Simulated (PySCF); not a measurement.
# One shape, several levels: C4H11N (SMILES CCCCN)

Wanted: a comparison of 6 runs (BHLYP/6-31G*, M06-L/6-31G*, PBE0/6-31G*, r2SCAN/6-31G*, revPBE/6-31G*, CCSD(T)/6-31G*) of C4H11N. Input form: a Python script.

The calculation is run with PySCF 2.14.0.

1 further run of the same task is left out (set aside as unsound or not needed).

## (1) The system as given

C4H11N: 16 atoms, total charge 0, spin state singlet. As SMILES, `CCCCN`. The coordinates come from a PBE0-D4/def2-TZVP relaxation. This is one conformer, not always the lowest.

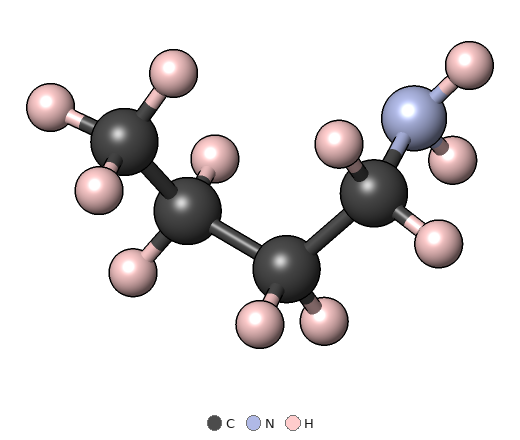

The structure, seen from a chosen angle (carbon dark grey, nitrogen light blue, hydrogen pink).

## (2) The energy at BHLYP/6-31G(d) (spherical functions) (run 1)

The input, input.py:

```python
from pyscf import gto, dft

system = gto.M(
    atom=[
    ('C', (-1.250500, 0.067600, 1.444100)),
    ('C', (-0.876000, 0.855300, 0.200000)),
    ('C', (-0.381200, -0.013100, -0.950000)),
    ('C', (0.882300, -0.804400, -0.651300)),
    ('N', (1.974000, 0.078300, -0.267700)),
    ('H', (-0.379200, -0.422200, 1.884700)),
    ('H', (-1.991200, -0.705900, 1.217800)),
    ('H', (-1.676900, 0.720300, 2.209400)),
    ('H', (-0.101800, 1.584200, 0.454000)),
    ('H', (-1.744800, 1.425500, -0.145100)),
    ('H', (-0.198700, 0.621000, -1.826900)),
    ('H', (-1.166700, -0.718700, -1.245200)),
    ('H', (0.698100, -1.488300, 0.183000)),
    ('H', (1.111700, -1.436300, -1.523600)),
    ('H', (2.799400, -0.453500, -0.024300)),
    ('H', (2.228300, 0.680500, -1.042000)),
],
    basis='6-31g*',
    max_memory=1860,
    verbose=3,
    spin=0,
)

mf = dft.RKS(system)
mf.xc = 'bhandhlyp'
mf.grids.level = 5
mf.conv_tol = 1e-10
mf.kernel()
if not mf.converged:
    mf = mf.newton().run(mf.mo_coeff, mf.mo_occ)

e_tot = mf.e_tot
print(f'total energy: {e_tot:.8f} hartree')
```

On the command line:

```console
$ OMP_NUM_THREADS=1 python input.py
```

The log of the run:

```text
converged SCF energy = -213.649168228864
total energy: -213.64916823 hartree
```

Run time: 29 s. Hardware: 1 thread of Arm Neoverse V2, shared host; peak memory 0.48 GiB.

## (3) The energy at M06-L/6-31G(d) (spherical functions) (run 2)

The input, input.py:

```python
from pyscf import gto, dft

mol = gto.M(
    atom='''
C     -2.363103     0.127745     2.728953
C     -1.655400     1.616283     0.377945
C     -0.720364    -0.024755    -1.795240
C      1.667305    -1.520096    -1.230779
N      3.730319     0.147966    -0.505880
H     -0.716584    -0.797842     3.561567
H     -3.762823    -1.333958     2.301308
H     -3.168882     1.361170     4.175161
H     -0.192374     2.993704     0.857936
H     -3.297194     2.693805    -0.274199
H     -0.375489     1.173520    -3.452341
H     -2.204743    -1.358146    -2.353087
H      1.319218    -2.812479     0.345820
H      2.100809    -2.714214    -2.879187
H      5.290099    -0.856991    -0.045920
H      4.210877     1.285959    -1.969095
''',
    verbose=4,
    basis='6-31g*',
    unit='bohr',
    max_memory=1860,
)

mf = dft.RKS(mol, xc='m06-l')
mf.grids.level = 5
mf.conv_tol = 1e-10
mf.kernel()
if not mf.converged:
    mf = mf.newton().run(mf.mo_coeff, mf.mo_occ)

etot = mf.e_tot
print('E = %.10f Eh' % etot)
```

On the command line:

```console
$ OMP_NUM_THREADS=1 python input.py
```

The log of the run:

```text
PySCF version 2.14.0

[... 86 lines left out ...]
converged SCF energy = -213.751580177006
E = -213.7515801770 Eh
```

Wall time 64 s (1 thread of Arm Neoverse V2, shared host); peak memory 0.53 GiB.

## (4) The energy at PBE0/6-31G(d) (spherical functions) (run 3)

Changes to input.py since step 3:

```diff
@@ -21,5 +21,6 @@
 ''',
+    unit='bohr',
+    basis='6-31g*',
+    spin=0,
     verbose=4,
-    basis='6-31g*',
-    unit='bohr',
     max_memory=1860,
@@ -27,10 +28,11 @@
 
-mf = dft.RKS(mol, xc='m06-l')
-mf.grids.level = 5
-mf.conv_tol = 1e-10
-mf.kernel()
-if not mf.converged:
-    mf = mf.newton().run(mf.mo_coeff, mf.mo_occ)
+calc0 = dft.RKS(mol)
+calc0.xc = 'pbe0'
+calc0.conv_tol = 1e-10
+calc0.grids.level = 5
+calc0.kernel()
+if not calc0.converged:
+    calc0 = calc0.newton().run(calc0.mo_coeff, calc0.mo_occ)
 
-etot = mf.e_tot
-print('E = %.10f Eh' % etot)
+e_tot = calc0.e_tot
+print('E(%s) = %.9f' % ('PBE0', e_tot))
```

On the command line:

```console
$ OMP_NUM_THREADS=1 python input.py
```

The log of the run:

```text
PySCF version 2.14.0

[... 83 lines left out ...]
converged SCF energy = -213.52663167216
E(PBE0) = -213.526631672
```

Wall time 29 s (1 thread of Arm Neoverse V2, shared host); peak memory 0.48 GiB.

Runs 4 to 5 aren't shown in full; the table further down has their settings and results.

## (5) A single-point energy at CCSD(T)/6-31G(d) (spherical functions) (run 6)

The input, mol.xyz:

```xyz
16
C4H11N
C     -1.250500     0.067600     1.444100
C     -0.876000     0.855300     0.200000
C     -0.381200    -0.013100    -0.950000
C      0.882300    -0.804400    -0.651300
N      1.974000     0.078300    -0.267700
H     -0.379200    -0.422200     1.884700
H     -1.991200    -0.705900     1.217800
H     -1.676900     0.720300     2.209400
H     -0.101800     1.584200     0.454000
H     -1.744800     1.425500    -0.145100
H     -0.198700     0.621000    -1.826900
H     -1.166700    -0.718700    -1.245200
H      0.698100    -1.488300     0.183000
H      1.111700    -1.436300    -1.523600
H      2.799400    -0.453500    -0.024300
H      2.228300     0.680500    -1.042000
```

The input, job.py:

```python
from pyscf import gto, scf, cc

molecule = gto.M(
    atom='mol.xyz',
    verbose=3,
    basis='6-31g*',
    max_memory=1860,
    spin=0,
)

myscf = scf.RHF(molecule)
myscf.conv_tol = 1e-10
myscf.kernel()
if not myscf.converged:
    myscf = myscf.newton().run(myscf.mo_coeff, myscf.mo_occ)

mycc = cc.CCSD(myscf, frozen=5)
mycc.kernel()
e_t = mycc.ccsd_t()
e_tot = mycc.e_tot + e_t
print(f'total energy: {e_tot:.8f} hartree')
```

On the command line:

```console
$ OMP_NUM_THREADS=1 python job.py
```

The log of the run:

```text
converged SCF energy = -212.313561512124
E(CCSD) = -213.0617446695751  E_corr = -0.7481831574512627
CCSD(T) correction = -0.0194417962603816
total energy: -213.08118647 hartree
```

It took 64 s on 1 thread of Arm Neoverse V2, shared host; peak memory 0.59 GiB.

## (6) The series

```csv
run,level,integration grid,frozen core orbitals,energy (Eh),dipole moment (D) of the reference,HOMO energy (eV),LUMO energy (eV),wall time
1,BHLYP/6-31G* (spherical functions),5,–,-213.649168,1.40,-7.94,3.40,29 s
2,M06-L/6-31G* (spherical functions),5,–,-213.751580,1.37,-5.26,2.28,64 s
3,PBE0/6-31G* (spherical functions),5,–,-213.526632,1.39,-6.44,2.54,29 s
4,r2SCAN/6-31G* (spherical functions),5,–,-213.643735,1.38,-5.22,2.13,59 s
5,revPBE/6-31G* (spherical functions),5,–,-213.712947,1.34,-4.80,1.69,29 s
6,CCSD(T)/6-31G* (spherical functions),–,5,-213.081186,1.45,-10.36,5.97,64 s
```

## (7) What came out

| quantity | value |
| --- | --- |
| run 6: total energy | -213.08119 Eh |
| run 6: dipole moment (Hartree–Fock density) | 1.45 D |
| run 6: HOMO energy (Hartree–Fock orbitals) | -10.36 eV |
| run 6: LUMO energy (Hartree–Fock orbitals) | 5.97 eV |
| run 6: HOMO–LUMO gap (Hartree–Fock orbitals) | 16.33 eV |
| run 6: correlation energy (5 core orbitals frozen) | -767.6 mEh |
| run 6: (T) correction | -19.44 mEh |
| run 6: T1 diagnostic | 0.008 |

What this shows: Over runs 1, 2, 3, 4, 5 the dipole moment (its size) runs from 1.34 D (revPBE/6-31G*) to 1.40 D (BHLYP/6-31G*). Over runs 1, 2, 3, 4, 5 the HOMO–LUMO gap runs from 6.49 eV (revPBE/6-31G*) to 11.33 eV (BHLYP/6-31G*). Totals of different functionals can't be ranked against each other. All runs together took 4.6 min, the longest 64 s.
